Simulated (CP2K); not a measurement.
**C2H2FN (SMILES FC1=CN1) at PBE0-D4/DZVP-MOLOPT-PBE-GTH (core potential, admm exchange PBEX, admm type ADMMP, electric field (0.002, 0, 0) a.u., ngrids 5)**

Aim: the energy difference between two shapes of C2H2FN at PBE0-D4/DZVP-MOLOPT-PBE-GTH (core potential, admm exchange PBEX, admm type ADMMP, electric field (0.002, 0, 0) a.u., ngrids 5), from 2 runs. 

Program for the calculation: CP2K 2026.2.

1 further run of the same task is left out (set aside as unsound or not needed).

## 1. The system as given

C2H2FN: 6 atoms, total charge 0, spin state singlet. As SMILES, `FC1=CN1`. The shape is that of a GFN2-xTB optimisation.

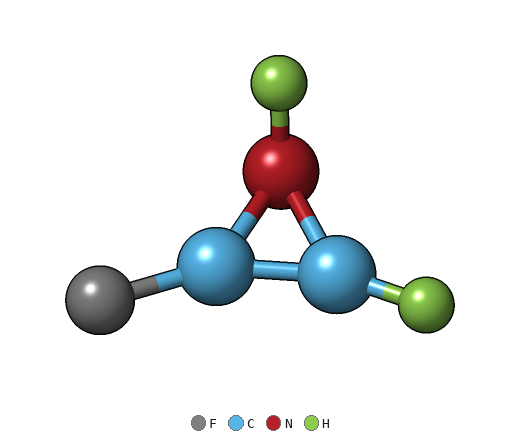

The structure, seen from a chosen angle (fluorine grey, carbon blue, nitrogen red, hydrogen green).

## 2. Energy and forces at PBE0-D4/DZVP-MOLOPT-PBE-GTH (core potential, admm exchange PBEX, admm type ADMMP, electric field (0.002, 0, 0) a.u., ngrids 5)

Input file molecule.xyz:

```xyz
6

F     -0.156210    -1.663370     1.056540
C     -0.103230    -0.635960     0.257410
C      0.430360     0.037080    -0.692890
N     -0.771960     0.623240     0.075640
H      1.088840     0.313540    -1.469500
H     -0.487800     1.325460     0.772800
```

Input file mol.inp:

```
&FORCE_EVAL
  METHOD QS
  &DFT
    BASIS_SET_FILE_NAME BASIS_MOLOPT_UZH
    BASIS_SET_FILE_NAME BASIS_ADMM_UZH
    POTENTIAL_FILE_NAME POTENTIAL_UZH
    &QS
      METHOD GPW
      EPS_DEFAULT 1.0E-10
    &END
    &MGRID
      CUTOFF 450
      REL_CUTOFF 40
      NGRIDS 5
    &END
    &POISSON
      PERIODIC NONE
      POISSON_SOLVER WAVELET
    &END
    &SCF
      SCF_GUESS ATOMIC
      EPS_SCF 1.0E-06
      MAX_SCF 40
      &OT
        MINIMIZER DIIS
        PRECONDITIONER FULL_ALL
      &END
      &OUTER_SCF
        EPS_SCF 1.0E-06
        MAX_SCF 8
      &END
    &END
    &XC
      &XC_FUNCTIONAL
        &PBE
          SCALE_X 0.75
          SCALE_C 1.0
        &END
      &END
      &HF
        FRACTION 0.25
        &SCREENING
          EPS_SCHWARZ 1.0E-09
        &END
        &MEMORY
          MAX_MEMORY 1050
        &END
      &END
      &VDW_POTENTIAL
        POTENTIAL_TYPE PAIR_POTENTIAL
        &PAIR_POTENTIAL
          TYPE DFTD4
          REFERENCE_FUNCTIONAL PBE0
        &END
      &END
    &END
    &AUXILIARY_DENSITY_MATRIX_METHOD
      ADMM_TYPE ADMMP
      EXCH_CORRECTION_FUNC PBEX
    &END
    &EXTERNAL_POTENTIAL
      FUNCTION A*X
      PARAMETERS A
      VALUES -0.002
      UNITS hartree*bohr^-1
    &END
    &PRINT
      &MOMENTS
        PERIODIC F
        REFERENCE COM
        MAX_MOMENT 1
      &END
      &MO_CUBES
        NLUMO 3
        NHOMO -1
        WRITE_CUBE F
      &END
      &HIRSHFELD OFF
      &END
    &END
  &END
  &SUBSYS
    &CELL
      ABC 10 10 10
      PERIODIC NONE
    &END
    &TOPOLOGY
      COORD_FILE_NAME molecule.xyz
      COORD_FILE_FORMAT XYZ
      &CENTER_COORDINATES
      &END
    &END
    &KIND F
      BASIS_SET ORB DZVP-MOLOPT-PBE-GTH-q7
      BASIS_SET AUX_FIT admm-dzp-q7
      POTENTIAL GTH-PBE0-q7
    &END
    &KIND C
      BASIS_SET ORB DZVP-MOLOPT-PBE-GTH-q4
      BASIS_SET AUX_FIT admm-dzp-q4
      POTENTIAL GTH-PBE0-q4
    &END
    &KIND N
      BASIS_SET ORB DZVP-MOLOPT-PBE-GTH-q5
      BASIS_SET AUX_FIT admm-dzp-q5
      POTENTIAL GTH-PBE0-q5
    &END
    &KIND H
      BASIS_SET ORB DZVP-MOLOPT-PBE-GTH-q1
      BASIS_SET AUX_FIT admm-dzp-q1
      POTENTIAL GTH-PBE0-q1
    &END
  &END
  &PRINT
    &FORCES ON
    &END
  &END
&END
&GLOBAL
  PROJECT_NAME mol
  RUN_TYPE ENERGY_FORCE
  PRINT_LEVEL MEDIUM
&END
```

Run with:

```bash
OMP_NUM_THREADS=1 cp2k.psmp mol.inp > mol.out
```

What it wrote (excerpt; [...] marks lines left out):

```text
CP2K| version string:                                       CP2K version 2026.2
[...]
 GLOBAL| Method name                                                        CP2K
[...]
 GLOBAL| Run type                                                   ENERGY_FORCE
[...]
 DFT| Spin restricted Kohn-Sham (RKS) calculation                            RKS
 DFT| Multiplicity                                                             1
[...]
 DFT| Charge                                                                   0
[...]
 FUNCTIONAL| PBE:
[...]
 QS| Method:                                                                 GPW
[...]
 QS| Density cutoff [a.u.]:                                                225.0
[...]
 QS| Relative density cutoff [a.u.]:                                        20.0
[...]
                             - Atoms:                                          6
[...]
                             - Spherical basis functions:                     62
[...]
 Number of electrons:                                                         22
[...]
     1 OT DIIS     0.15E+00    4.2     0.23055050       -43.3681327661 -4.34E+01
[...]
     4 OT DIIS     0.15E+00    2.9     0.00000064       -46.4932922376 -1.67E-10
  *** SCF run converged in     4 steps ***
[...]
  Overlap energy of the core charge distribution:               0.00000417025845
  Self energy of the core charge distribution:               -119.77478002164837
  Core Hamiltonian energy:                                     34.65799012301667
  Hartree energy:                                              49.84097104952104
  Exchange-correlation energy:                                 -8.64301462235157
  Hartree-Fock Exchange energy:                                -2.57052073683423
  Dispersion energy:                                           -0.00236245195709
  Total energy:                                               -46.49329223760146
[...]
                     Mulliken Population Analysis
 #  Atom  Element  Kind  Atomic population                           Net charge
       1     F        1          7.178502                             -0.178502
       2     C        2          3.745251                              0.254749
       3     C        2          4.016721                             -0.016721
       4     N        3          5.389403                             -0.389403
       5     H        4          0.873720                              0.126280
       6     H        4          0.796404                              0.203596
 # Total charge                             22.000000                 -0.000000
[...]
  Dipole moment [Debye]
    X=  0.2007655E+01 Y=  0.4800529E+00 Z=  0.3208811E-01  Total=      2.0644998
[...]
 HOMO - LUMO gap [eV] :    6.278562
 ENERGY| Total FORCE_EVAL ( QS ) energy [hartree]            -46.493292237625738
 FORCES| Atomic forces [hartree/bohr]
 FORCES|   Atom     x               y               z               |f|
 FORCES|      1 -4.19223160E-03 -5.72036166E-03  1.08958154E-03   7.17527220E-03
 FORCES|      2  1.79746316E-02  1.49398466E-02 -1.27589704E-02   2.66285134E-02
 FORCES|      3  7.02159559E-03 -1.69571922E-02  1.10415800E-02   2.14188156E-02
 FORCES|      4 -3.69807450E-02  1.03257081E-02  3.63438022E-03   3.85668831E-02
 FORCES|      5  7.28712277E-03  3.61978066E-03 -1.18138194E-02   1.43447307E-02
 FORCES|      6  9.61402472E-03 -2.82437268E-03  3.03523301E-03   1.04699184E-02
 FORCES| Sum     7.24398087E-04  3.38340885E-03 -5.77201501E-03
 FORCES| Total atomic force                                       6.72966309E-03
[...]
```

It took 2.3 min on 1 thread of Arm Neoverse V1, shared host; peak memory 0.97 GiB.

## 3. The distorted shape, same level

Input file molecule.xyz:

```xyz
6

F     -0.178702    -1.665760     1.047607
C     -0.095842    -0.647567     0.291331
C      0.471970     0.051468    -0.674378
N     -0.760329     0.620711     0.085804
H      1.105030     0.315309    -1.454275
H     -0.463262     1.317681     0.762860
```

Input file run.inp:

```
&global
    project_name run
    run_type ENERGY_FORCE
    print_level MEDIUM
&end global

&force_eval
    method QUICKSTEP
    &dft
        basis_set_file_name BASIS_MOLOPT_UZH
        basis_set_file_name BASIS_ADMM_UZH
        potential_file_name POTENTIAL_UZH
        ! Quickstep
        &qs
            method GPW
            eps_default 1.0E-10
        &end qs
        &mgrid
            cutoff 450
            rel_cutoff 40
            ngrids 5
        &end mgrid
        &poisson
            periodic NONE
            poisson_solver WAVELET
        &end poisson
        ! SCF settings
        &scf
            scf_guess ATOMIC
            eps_scf 1.0E-06
            max_scf 40
            &ot
                minimizer DIIS
                preconditioner FULL_ALL
            &end ot
            &outer_scf
                eps_scf 1.0E-06
                max_scf 8
            &end outer_scf
        &end scf
        &xc
            &xc_functional
                &pbe
                    scale_x 0.75
                    scale_c 1.0
                &end pbe
            &end xc_functional
            &hf
                fraction 0.25
                &screening
                    eps_schwarz 1.0E-09
                &end screening
                &memory
                    max_memory 1050
                &end memory
            &end hf
            &vdw_potential
                potential_type PAIR_POTENTIAL
                &pair_potential
                    type DFTD4
                    reference_functional PBE0
                &end pair_potential
            &end vdw_potential
        &end xc
        &auxiliary_density_matrix_method
            admm_type ADMMP
            exch_correction_func PBEX
        &end auxiliary_density_matrix_method
        &external_potential
            function A*X
            parameters A
            values -0.002
            units hartree*bohr^-1
        &end external_potential
        &print
            &moments
                periodic F
                reference COM
                max_moment 1
            &end moments
            &mo_cubes
                nlumo 3
                nhomo -1
                write_cube F
            &end mo_cubes
            &hirshfeld OFF
            &end hirshfeld
        &end print
    &end dft
    ! structure
    &subsys
        &cell
            abc 10 10 10
            periodic NONE
        &end cell
        &topology
            coord_file_name molecule.xyz
            coord_file_format XYZ
            &center_coordinates
            &end center_coordinates
        &end topology
        &kind F
            basis_set ORB DZVP-MOLOPT-PBE-GTH-q7
            basis_set AUX_FIT admm-dzp-q7
            potential GTH-PBE0-q7
        &end kind
        &kind C
            basis_set ORB DZVP-MOLOPT-PBE-GTH-q4
            basis_set AUX_FIT admm-dzp-q4
            potential GTH-PBE0-q4
        &end kind
        &kind N
            basis_set ORB DZVP-MOLOPT-PBE-GTH-q5
            basis_set AUX_FIT admm-dzp-q5
            potential GTH-PBE0-q5
        &end kind
        &kind H
            basis_set ORB DZVP-MOLOPT-PBE-GTH-q1
            basis_set AUX_FIT admm-dzp-q1
            potential GTH-PBE0-q1
        &end kind
    &end subsys
    ! extra output
    &print
        &forces ON
        &end forces
    &end print
&end force_eval
```

Run with:

```bash
OMP_NUM_THREADS=1 cp2k.psmp -i run.inp -o run.out
```

What it wrote (excerpt; [...] marks lines left out):

```text
CP2K| version string:                                       CP2K version 2026.2
[...]
 GLOBAL| Method name                                                        CP2K
[...]
 GLOBAL| Run type                                                   ENERGY_FORCE
[...]
 DFT| Spin restricted Kohn-Sham (RKS) calculation                            RKS
 DFT| Multiplicity                                                             1
[...]
 DFT| Charge                                                                   0
[...]
 FUNCTIONAL| PBE:
[...]
 QS| Method:                                                                 GPW
[...]
 QS| Density cutoff [a.u.]:                                                225.0
[...]
 QS| Relative density cutoff [a.u.]:                                        20.0
[...]
                             - Atoms:                                          6
[...]
                             - Spherical basis functions:                     62
[...]
 Number of electrons:                                                         22
[...]
     1 OT DIIS     0.15E+00    4.3     0.23338400       -43.3087059224 -4.33E+01
[...]
     4 OT DIIS     0.15E+00    2.9     0.00000018       -46.4888355211 -9.75E-11
  *** SCF run converged in     4 steps ***
[...]
  Overlap energy of the core charge distribution:               0.00000284356810
  Self energy of the core charge distribution:               -119.77478002164837
  Core Hamiltonian energy:                                     34.65362710727101
  Hartree energy:                                              49.84714103299310
  Exchange-correlation energy:                                 -8.64179497443565
  Hartree-Fock Exchange energy:                                -2.56915290726469
  Dispersion energy:                                           -0.00236266773378
  Total energy:                                               -46.48883552113806
[...]
  Dipole moment [Debye]
    X=  0.1926574E+01 Y=  0.3164218E+00 Z=  0.2108477E+00  Total=      1.9637376
[...]
 HOMO - LUMO gap [eV] :    6.030850
 ENERGY| Total FORCE_EVAL ( QS ) energy [hartree]            -46.488835521139563
[...]
```

Wall time 2.3 min (1 thread of Arm Neoverse V1, shared host); peak memory 0.97 GiB.

## 4. Outcome

Level: PBE0-D4/DZVP-MOLOPT-PBE-GTH (core potential, admm exchange PBEX, admm type ADMMP, electric field (0.002, 0, 0) a.u., ngrids 5).

| quantity | value |
| --- | --- |
| first shape: total energy | -46.49329 Eh |
| first shape: dipole moment | 2.06 D |
| first shape: dispersion energy | -6.20 kJ/mol |
| first shape: largest force on an atom | 1.983 eV/Å |
| distorted shape: total energy | -46.48884 Eh |
| distorted shape: dipole moment | 1.96 D |
| distorted shape: dispersion energy | -6.20 kJ/mol |
| distorted shape: largest force on an atom | 5.465 eV/Å |
| energy change with the atoms displaced | 0.121 eV |

**Reading.** With the atoms displaced the energy rises by 0.12 eV (2.8 kcal/mol). The first shape isn't relaxed at this level, so the change isn't measured from a minimum. The largest force (first shape) is 1.98 eV/Å: the shape isn't a stationary point for this species at this level.
